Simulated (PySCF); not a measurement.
# Geometry relaxation, with input and output: Si2H2O2F4

System: Si2H2O2F4, SMILES O[SiH](F)O[Si](F)(F)F.
Method: PBE0-D3(BJ)/def2-SVP geometry optimisation, gas phase (PySCF 2.14.0).

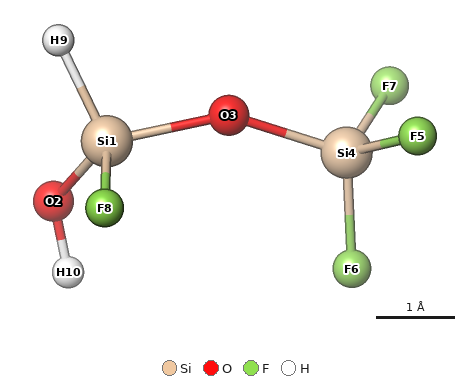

*The starting structure (ball-and-stick view, seen at a tilt; atoms are numbered from 1 in the order of the input).*

### Input file
```
{"job": {"xc": "PBE0", "basis": "def2-SVP", "d3": "d3bj", "grid": 2, "kind": "geom", "shake": 0.01}, "charge": 0, "multiplicity": 1}
Si    -1.289027    -0.625842     0.138750
O     -0.886664    -2.024680    -0.461246
O     -0.250026     0.578104    -0.181871
Si     1.254414     1.197236    -0.154295
F      1.309434     2.427598     0.805560
F      2.313007     0.158522     0.307225
F      1.632155     1.671422    -1.597502
F     -1.346975    -0.679142     1.726561
H     -2.550232    -0.179753    -0.433864
H     -0.144535    -2.549048    -0.147844
```

The first line tells a small driver script what to run in PySCF; the rest is the geometry in Å.

Launched with:
```bash
OMP_NUM_THREADS=1 python <driver script> task.json out
```

### Output
```
step   0  E = -1129.01060369  max force = 0.042010
step   1  E = -1129.01784598  max force = 0.008644
step   2  E = -1129.01805728  max force = 0.001662
step   3  E = -1129.01809904  max force = 0.001276
step   4  E = -1129.01813029  max force = 0.002040
step   5  E = -1129.01816188  max force = 0.002372
step   6  E = -1129.01774802  max force = 0.009623
step   7  E = -1129.01834423  max force = 0.004092
step   8  E = -1129.01843461  max force = 0.002860
step   9  E = -1129.01868066  max force = 0.002068
step  10  E = -1129.01872696  max force = 0.001300
step  11  E = -1129.01879864  max force = 0.001621
step  12  E = -1129.01883754  max force = 0.001952
step  13  E = -1129.01887769  max force = 0.001171
step  14  E = -1129.01891500  max force = 0.000761
step  15  E = -1129.01893176  max force = 0.000583
step  16  E = -1129.01894468  max force = 0.000340
optimisation converged
```

### Trajectory as extended XYZ (Å, eV, eV/Å), 17 frames, from step=0 to step=16
```
10
Properties=species:S:1:pos:R:3:forces:R:3 step=0 energy=-30721.94336
Si   -1.2890   -0.6258    0.1388   -1.1915   1.6996   0.1898
O    -0.8867   -2.0247   -0.4612    0.7269  -2.0792  -0.8251
O    -0.2500    0.5781   -0.1819    1.5276   0.7863  -0.2239
Si    1.2544    1.1972   -0.1543   -2.1603  -0.1423  -0.4108
F     1.3094    2.4276    0.8056    0.0823   1.0366   0.8133
F     2.3130    0.1585    0.3072    1.1776  -1.3222   0.5997
F     1.6322    1.6714   -1.5975    0.3574   0.3709  -1.1005
F    -1.3470   -0.6791    1.7266   -0.1136  -0.2148   1.0162
H    -2.5502   -0.1797   -0.4339   -0.3641  -0.1426  -0.0334
H    -0.1445   -2.5490   -0.1478   -0.0424   0.0078  -0.0254
10
Properties=species:S:1:pos:R:3:forces:R:3 step=1 energy=-30722.14043
Si   -1.2769   -0.5633    0.1387    0.2305   0.0248   0.2046
O    -0.8206   -1.9993   -0.4766   -0.0784  -0.1341  -0.1771
O    -0.1569    0.6107   -0.2022   -0.4445  -0.0794   0.0159
Si    1.3111    1.2508   -0.1921    0.1701   0.0628   0.0190
F     1.3886    2.5156    0.7722   -0.0049  -0.0172  -0.0273
F     2.3660    0.1660    0.3155    0.0644   0.0122   0.0025
F     1.7377    1.7222   -1.6529   -0.0113  -0.0309   0.0392
F    -1.3383   -0.6703    1.7498   -0.0111   0.0985  -0.0904
H    -2.5867   -0.1976   -0.4043    0.0131   0.0588  -0.0350
H    -0.0517   -2.4657   -0.1406    0.0722   0.0045   0.0485
10
Properties=species:S:1:pos:R:3:forces:R:3 step=2 energy=-30722.14618
Si   -1.2696   -0.5744    0.1442    0.0439   0.0424   0.0638
O    -0.8236   -2.0110   -0.4849   -0.0243  -0.0676  -0.0403
O    -0.1640    0.6060   -0.2001   -0.0855   0.0293   0.0096
Si    1.3061    1.2532   -0.1886    0.0531   0.0069   0.0065
F     1.3728    2.5300    0.7597   -0.0166  -0.0169  -0.0083
F     2.3744    0.1863    0.3307   -0.0018   0.0107   0.0050
F     1.7328    1.7105   -1.6529   -0.0074  -0.0211   0.0011
F    -1.3324   -0.6646    1.7544    0.0104   0.0060  -0.0458
H    -2.5737   -0.1907   -0.4024   -0.0019  -0.0023  -0.0125
H    -0.0507   -2.4761   -0.1527    0.0300   0.0126   0.0211
10
Properties=species:S:1:pos:R:3:forces:R:3 step=3 energy=-30722.14732
Si   -1.2662   -0.5788    0.1464   -0.0009   0.0080  -0.0014
O    -0.8185   -2.0139   -0.4891   -0.0026  -0.0332   0.0033
O    -0.1721    0.6086   -0.2027    0.0026   0.0656  -0.0063
Si    1.2993    1.2558   -0.1883    0.0109  -0.0197   0.0040
F     1.3567    2.5436    0.7445   -0.0101  -0.0065  -0.0066
F     2.3657    0.1974    0.3522   -0.0134   0.0098   0.0014
F     1.7346    1.6914   -1.6564   -0.0011  -0.0089  -0.0043
F    -1.3158   -0.6677    1.7559    0.0035  -0.0143   0.0034
H    -2.5749   -0.1987   -0.3932    0.0020  -0.0154  -0.0013
H    -0.0366   -2.4686   -0.1618    0.0091   0.0146   0.0079
10
Properties=species:S:1:pos:R:3:forces:R:3 step=4 energy=-30722.14817
Si   -1.2585   -0.5891    0.1529   -0.0507  -0.0737  -0.0873
O    -0.7952   -2.0192   -0.4905    0.0293   0.0387   0.0656
O    -0.1962    0.6196   -0.2132    0.0841   0.1049  -0.0304
Si    1.2783    1.2635   -0.1930   -0.0438  -0.0550  -0.0012
F     1.3197    2.5753    0.7048    0.0038   0.0191   0.0023
F     2.3341    0.2206    0.3953   -0.0126  -0.0064  -0.0065
F     1.7365    1.6496   -1.6673    0.0084   0.0192  -0.0141
F    -1.2755   -0.6763    1.7615   -0.0045  -0.0287   0.0710
H    -2.5822   -0.2346   -0.3680    0.0029  -0.0207   0.0124
H     0.0111   -2.4403   -0.1751   -0.0170   0.0025  -0.0118
10
Properties=species:S:1:pos:R:3:forces:R:3 step=5 energy=-30722.14903
Si   -1.2530   -0.5977    0.1576   -0.0523  -0.1220  -0.1018
O    -0.7607   -2.0239   -0.4765    0.0406   0.0814   0.0850
O    -0.2213    0.6325   -0.2253    0.0833   0.1082  -0.0417
Si    1.2569    1.2698   -0.2027   -0.0615  -0.0633  -0.0094
F     1.2983    2.5867    0.6868    0.0113   0.0345   0.0039
F     2.3036    0.2256    0.3989   -0.0007  -0.0197  -0.0029
F     1.7249    1.6394   -1.6779    0.0105   0.0324  -0.0147
F    -1.2523   -0.6740    1.7665   -0.0098  -0.0236   0.0874
H    -2.5889   -0.2794   -0.3557    0.0055  -0.0173   0.0154
H     0.0646   -2.4099   -0.1641   -0.0268  -0.0107  -0.0213
10
Properties=species:S:1:pos:R:3:forces:R:3 step=6 energy=-30722.13776
Si   -1.1865   -0.6691    0.2059   -0.0525  -0.4948  -0.0921
O    -0.3887   -2.0086   -0.3242    0.0254   0.4075   0.1137
O    -0.4718    0.7283   -0.3236    0.1246   0.0467  -0.0556
Si    1.0422    1.2933   -0.2972   -0.1960   0.0709  -0.1409
F     1.1275    2.6297    0.5539    0.0729   0.1219   0.0087
F     2.0112    0.2088    0.3619    0.1013  -0.1687   0.0661
F     1.5641    1.5647   -1.7748    0.0368   0.0903   0.0022
F    -1.0861   -0.6103    1.8126   -0.0783   0.0528   0.1219
H    -2.5770   -0.7174   -0.2545   -0.0033   0.0205   0.0269
H     0.5373   -2.0504   -0.0526   -0.0311  -0.1472  -0.0509
10
Properties=species:S:1:pos:R:3:forces:R:3 step=7 energy=-30722.15399
Si   -1.2265   -0.6372    0.1795    0.0292  -0.2104  -0.0560
O    -0.5636   -2.0285   -0.3810    0.0180   0.1820   0.0761
O    -0.3450    0.6881   -0.2791    0.0170   0.0404  -0.0220
Si    1.1505    1.2909   -0.2571   -0.0811  -0.0507  -0.0489
F     1.2274    2.5997    0.6405    0.0255   0.0553  -0.0027
F     2.1616    0.2075    0.3396    0.0397  -0.0436   0.0252
F     1.6354    1.6470   -1.7302    0.0006   0.0510  -0.0011
F    -1.1932   -0.6370    1.7912   -0.0314   0.0235   0.0579
H    -2.5971   -0.5126   -0.3246    0.0121   0.0053   0.0073
H     0.3225   -2.2487   -0.0715   -0.0296  -0.0528  -0.0359
10
Properties=species:S:1:pos:R:3:forces:R:3 step=8 energy=-30722.15645
Si   -1.2213   -0.6450    0.1857    0.0218  -0.1471  -0.0341
O    -0.5345   -2.0278   -0.3620    0.0165   0.1363   0.0613
O    -0.3583    0.6912   -0.2817    0.0051   0.0148   0.0001
Si    1.1371    1.2943   -0.2670   -0.0492  -0.0254  -0.0421
F     1.2238    2.5980    0.6381    0.0178   0.0387   0.0020
F     2.1519    0.2050    0.3149    0.0235  -0.0261   0.0157
F     1.6117    1.6659   -1.7397   -0.0039   0.0291   0.0002
F    -1.2015   -0.6292    1.7983   -0.0182   0.0205   0.0201
H    -2.5901   -0.5445   -0.3271    0.0023   0.0027   0.0034
H     0.3534   -2.2387   -0.0520   -0.0156  -0.0436  -0.0265
10
Properties=species:S:1:pos:R:3:forces:R:3 step=9 energy=-30722.16314
Si   -1.1687   -0.7089    0.2341   -0.0527   0.0757   0.0341
O    -0.2534   -1.9831   -0.2149   -0.0123  -0.0380   0.0127
O    -0.5070    0.7223   -0.3085    0.0086  -0.0745   0.0893
Si    0.9951    1.3121   -0.3461    0.0244   0.1063  -0.0620
F     1.1610    2.5900    0.5876   -0.0022  -0.0434   0.0140
F     2.0103    0.1772    0.1584    0.0092   0.0174   0.0089
F     1.4142    1.7357   -1.8218   -0.0070  -0.0470   0.0039
F    -1.2181   -0.5829    1.8437    0.0133  -0.0076  -0.0961
H    -2.5198   -0.8491   -0.3129   -0.0091  -0.0179  -0.0087
H     0.6586   -2.0442    0.0878    0.0278   0.0291   0.0038
10
Properties=species:S:1:pos:R:3:forces:R:3 step=10 energy=-30722.16440
Si   -1.1756   -0.7066    0.2314   -0.0214   0.0641   0.0064
O    -0.2694   -1.9872   -0.2183    0.0021  -0.0468   0.0087
O    -0.4950    0.7180   -0.3016    0.0245  -0.0287   0.0668
Si    1.0056    1.3128   -0.3429    0.0009   0.0413  -0.0383
F     1.1701    2.5884    0.5935   -0.0077  -0.0209   0.0018
F     2.0276    0.1834    0.1600   -0.0014   0.0100   0.0042
F     1.4194    1.7334   -1.8207   -0.0093  -0.0280   0.0036
F    -1.2259   -0.5870    1.8399   -0.0032  -0.0022  -0.0441
H    -2.5267   -0.8341   -0.3198    0.0000  -0.0108  -0.0074
H     0.6421   -2.0521    0.0860    0.0156   0.0220  -0.0019
10
Properties=species:S:1:pos:R:3:forces:R:3 step=11 energy=-30722.16635
Si   -1.1694   -0.7237    0.2444    0.0149   0.0241  -0.0577
O    -0.1951   -1.9655   -0.1694    0.0104  -0.0834  -0.0060
O    -0.5261    0.7185   -0.2870    0.0693   0.0426   0.0447
Si    0.9742    1.3150   -0.3648   -0.0455  -0.0648  -0.0085
F     1.1690    2.5798    0.5794   -0.0144   0.0226  -0.0241
F     2.0088    0.1832    0.1104   -0.0075  -0.0002   0.0041
F     1.3503    1.7300   -1.8532    0.0004   0.0167   0.0058
F    -1.2571   -0.5891    1.8469   -0.0362   0.0119   0.0647
H    -2.5028   -0.9181   -0.3316    0.0111   0.0088  -0.0071
H     0.7203   -1.9611    0.1323   -0.0025   0.0216  -0.0159
10
Properties=species:S:1:pos:R:3:forces:R:3 step=12 energy=-30722.16741
Si   -1.1748   -0.7234    0.2445    0.0133  -0.0134  -0.0880
O    -0.2158   -1.9789   -0.1691    0.0160  -0.0330   0.0134
O    -0.5045    0.7111   -0.2682    0.0363   0.0492   0.0355
Si    0.9890    1.3181   -0.3606   -0.0204  -0.1004   0.0167
F     1.1775    2.5901    0.5742   -0.0124   0.0438  -0.0265
F     2.0389    0.2013    0.1158   -0.0263  -0.0028  -0.0056
F     1.3473    1.7219   -1.8560    0.0172   0.0340  -0.0049
F    -1.2822   -0.5990    1.8458   -0.0272   0.0114   0.0848
H    -2.5042   -0.8955   -0.3477    0.0085   0.0094  -0.0078
H     0.7010   -1.9766    0.1286   -0.0050   0.0018  -0.0175
10
Properties=species:S:1:pos:R:3:forces:R:3 step=13 energy=-30722.16851
Si   -1.1761   -0.7250    0.2457    0.0048  -0.0324  -0.0602
O    -0.2221   -1.9862   -0.1669    0.0025   0.0141   0.0265
O    -0.4947    0.7083   -0.2540    0.0027   0.0264   0.0317
Si    0.9950    1.3187   -0.3574    0.0041  -0.0536   0.0124
F     1.1780    2.6041    0.5603   -0.0058   0.0272  -0.0135
F     2.0493    0.2102    0.1269   -0.0211   0.0005  -0.0053
F     1.3477    1.7121   -1.8569    0.0206   0.0181  -0.0083
F    -1.3016   -0.6062    1.8473   -0.0087   0.0028   0.0346
H    -2.5008   -0.8855   -0.3598    0.0046   0.0023  -0.0066
H     0.6974   -1.9816    0.1224   -0.0036  -0.0055  -0.0113
10
Properties=species:S:1:pos:R:3:forces:R:3 step=14 energy=-30722.16952
Si   -1.1757   -0.7309    0.2476    0.0059  -0.0390  -0.0163
O    -0.2082   -1.9859   -0.1547   -0.0091   0.0391   0.0212
O    -0.4951    0.7083   -0.2361   -0.0146   0.0140   0.0169
Si    0.9921    1.3194   -0.3564    0.0103  -0.0004   0.0009
F     1.1754    2.6208    0.5389   -0.0018   0.0018   0.0012
F     2.0478    0.2165    0.1366   -0.0055  -0.0006   0.0011
F     1.3404    1.6972   -1.8613    0.0132  -0.0013  -0.0048
F    -1.3294   -0.6166    1.8482    0.0040  -0.0024  -0.0121
H    -2.4900   -0.8968   -0.3782   -0.0004  -0.0021  -0.0061
H     0.7147   -1.9629    0.1228   -0.0021  -0.0090  -0.0019
10
Properties=species:S:1:pos:R:3:forces:R:3 step=15 energy=-30722.16998
Si   -1.1747   -0.7346    0.2461    0.0050  -0.0271   0.0046
O    -0.1931   -1.9807   -0.1481   -0.0077   0.0300   0.0071
O    -0.5009    0.7113   -0.2285   -0.0149   0.0094   0.0057
Si    0.9869    1.3197   -0.3549    0.0050   0.0160  -0.0063
F     1.1729    2.6265    0.5319   -0.0002  -0.0075   0.0054
F     2.0396    0.2160    0.1424    0.0059  -0.0017   0.0061
F     1.3372    1.6898   -1.8616    0.0043  -0.0075   0.0013
F    -1.3439   -0.6235    1.8456    0.0039  -0.0018  -0.0214
H    -2.4821   -0.9103   -0.3915   -0.0010  -0.0026  -0.0055
H     0.7303   -1.9450    0.1260   -0.0003  -0.0073   0.0029
10
Properties=species:S:1:pos:R:3:forces:R:3 step=16 energy=-30722.17033
Si   -1.1732   -0.7394    0.2409   -0.0003  -0.0037   0.0157
O    -0.1716   -1.9715   -0.1434    0.0012   0.0062  -0.0112
O    -0.5103    0.7165   -0.2210   -0.0073   0.0034  -0.0037
Si    0.9793    1.3206   -0.3507   -0.0019   0.0175  -0.0102
F     1.1693    2.6301    0.5312    0.0002  -0.0098   0.0067
F     2.0277    0.2141    0.1506    0.0123  -0.0003   0.0095
F     1.3337    1.6839   -1.8581   -0.0045  -0.0078   0.0060
F    -1.3626   -0.6343    1.8383   -0.0004   0.0002  -0.0157
H    -2.4709   -0.9292   -0.4127   -0.0003  -0.0023  -0.0038
H     0.7507   -1.9217    0.1324    0.0010  -0.0033   0.0066
```

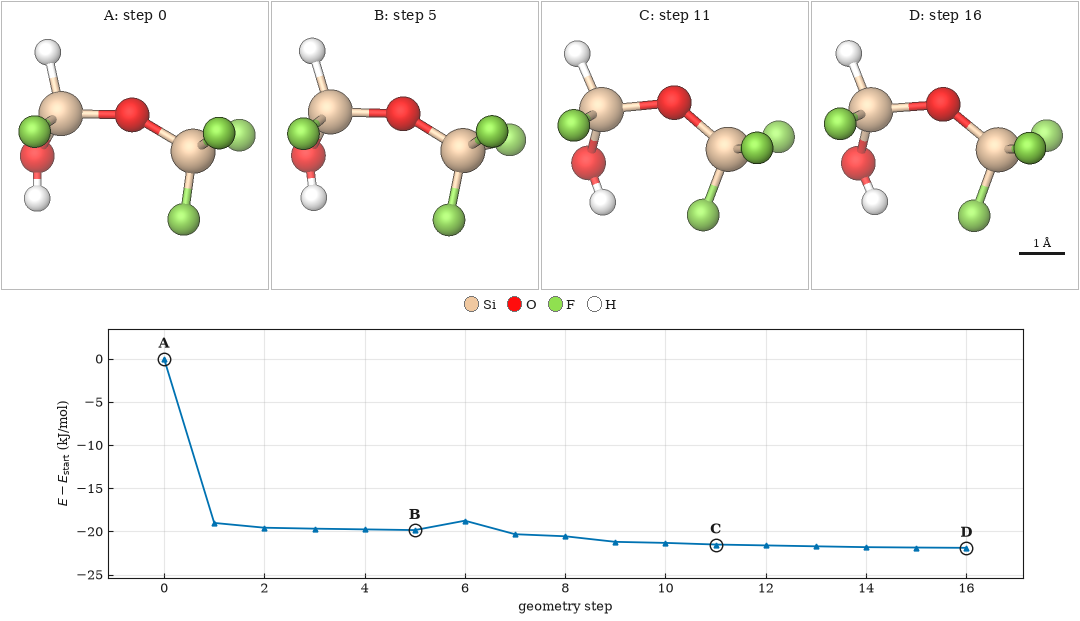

*Frames of the relaxation (ball-and-stick view, seen at a tilt) above the curves, on which the letters mark them (steps are counted from 0).*

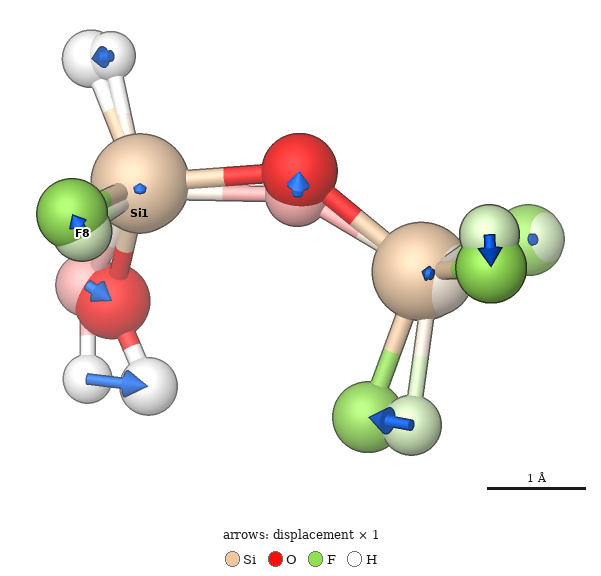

*Start (faint) and end (solid) with the displacements as blue arrows, at true length (ball-and-stick view, seen at a tilt). The two geometries are laid on each other by the best rigid fit.*

H10 moves most after the best rigid fit: 0.67 Å. Largest moves by element: H 0.67 Å, F 0.54 Å, O 0.32 Å, Si 0.13 Å. Among the contacts that change: Si1–O2 1.574 → 1.634 Å, Si4–F6 1.553 → 1.605 Å, Si1–O3 1.622 → 1.665 Å, Si4–F5 1.561 → 1.590 Å. Among the angles that change: Si1–O3–Si4 150.6° → 135.9°, O3–Si1–H9 104.5° → 110.0°, Si1–O2–H10 123.9° → 118.7°. After 16 geometry steps the energy has fallen by 21.9 kJ/mol. Largest force component: 2.2 eV/Å at the start, 0.018 eV/Å at the end. (Atoms are counted from 1 in the order of the input.)

### Results in brief

```tsv
quantity	value
outcome	converged
total energy	−1129.018945 hartree
dipole moment	0.83 D
point group	C1
hardware	1 CPU thread, shared host
wall time	3 min
peak memory	0.68 GiB
```

Hardware: one thread of Arm Neoverse V1. The machine was shared with other jobs.
